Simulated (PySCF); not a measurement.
## Atomic calculation for Mo⁻

Mo⁻, configuration 1s2 2s2 2p6 3s2 3p6 3d10 4s2 4p6 4d5 5s2, multiplicity 6. Computed at this level: unrestricted PBE, def2-QZVPPD with ECP28, scalar-relativistic core potential (PySCF).

Input file:
```python
from pyscf import gto, scf, dft, mp, cc
mol = gto.M(atom="Mo 0 0 0", charge=-1, spin=5, symmetry="D2h",
            basis="def2-QZVPPD",
            ecp="def2-QZVPPD")
mf = dft.UKS(mol, xc="PBE")
mf.irrep_nelec = {'Ag': (4, 2), 'B1g': (1, 0), 'B2g': (1, 0), 'B3g': (1, 0), 'B1u': (1, 1), 'B2u': (1, 1), 'B3u': (1, 1)}
mf.kernel()
```

The script is an equivalent of what the driver set up; the driver started from orbitals of its own, so the log can be shorter than this script's would be, and it computed the properties (radii, ⟨L²⟩, response) afterwards. It held the occupations shell by shell, which the script's counts by irreducible representation don't always enforce.

Hardware: 1 CPU thread, shared host.

Output (extracts):
```
damping factor = 0
level_shift factor = 0
DIIS = <class 'pyscf.scf.diis.CDIIS'>
diis_start_cycle = 1
diis_space = 10
diis_damp = 0
SCF conv_tol = 1e-09
SCF conv_tol_grad = None
number electrons alpha = 10  beta = 5
XC functionals = PBE
    J. P. Perdew, K. Burke, and M. Ernzerhof.,  Phys. Rev. Lett. 77, 3865 (1996)
    J. P. Perdew, K. Burke, and M. Ernzerhof.,  Phys. Rev. Lett. 78, 1396 (1997)
    J. P. Perdew, K. Burke, and M. Ernzerhof.,  Phys. Rev. Lett. 77, 3865 (1996)
    J. P. Perdew, K. Burke, and M. Ernzerhof.,  Phys. Rev. Lett. 78, 1396 (1997)
cycle= 1 E= -68.1408505498454  delta_E= -0.0153  |g|= 0.0486  |ddm|= 2.06
cycle= 2 E= -68.1391162872604  delta_E= 0.00173  |g|= 0.0734  |ddm|= 0.703
cycle= 3 E= -68.1421728074236  delta_E= -0.00306  |g|= 0.00712  |ddm|= 0.19
cycle= 4 E= -68.1422109221984  delta_E= -3.81e-05  |g|= 0.00117  |ddm|= 0.104
cycle= 5 E= -68.1422123207201  delta_E= -1.4e-06  |g|= 0.000129  |ddm|= 0.00536
cycle= 6 E= -68.1422123378547  delta_E= -1.71e-08  |g|= 1.36e-06  |ddm|= 0.00125
cycle= 7 E= -68.1422123378583  delta_E= -3.67e-12  |g|= 1.58e-07  |ddm|= 5.56e-05
converged SCF energy = -68.1422123378583  <S^2> = 8.8029608  2S+1 = 6.0176277
```

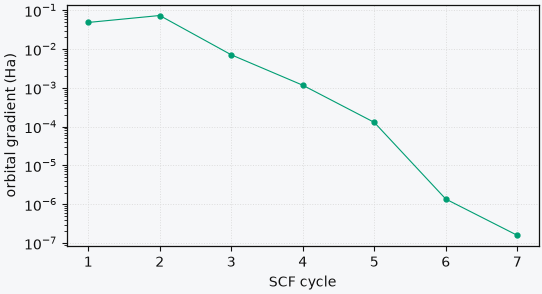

*Convergence: orbital gradient against the SCF cycle.*

The residual falls almost steadily, with no more than small rises or pauses. It goes from 0.049 to 1.6×10⁻⁷ in 7 steps.

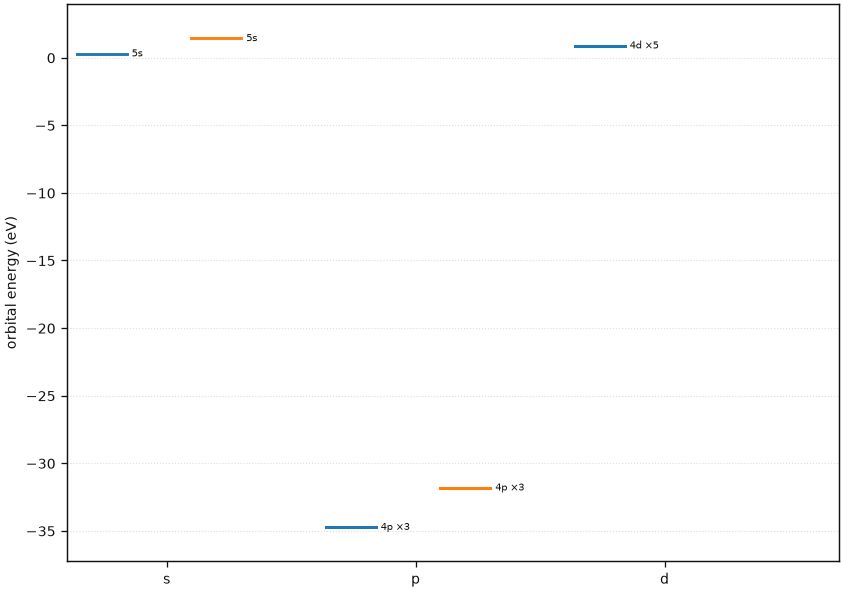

*Orbital energies of the mean field, from the top down to −34.7 eV, by angular momentum, α spin at the left of each column and β at the right; ×n counts the orbitals under one label.*

The highest filled orbital is 5s β at 1.42 eV, the lowest empty one p α at 2.62 eV. A filled level above zero isn't a property of the atom (see the remarks).

Results in brief:

| quantity | value |
| --- | --- |
| outcome | converged; a filled orbital lies above zero |
| total energy (valence electrons, under a core potential) | −68.142212 hartree |
| ⟨S²⟩ | 8.803 |
| SCF iterations | 7 |
| CPU time | 0.98 s (integrals apart) |

Remarks:

The highest filled orbital (5s, 1.42 eV) lies above zero. That is common for anions, where the functional's self-interaction leaves the outer electrons unbound; only the finite basis holds them, so such levels depend on it.
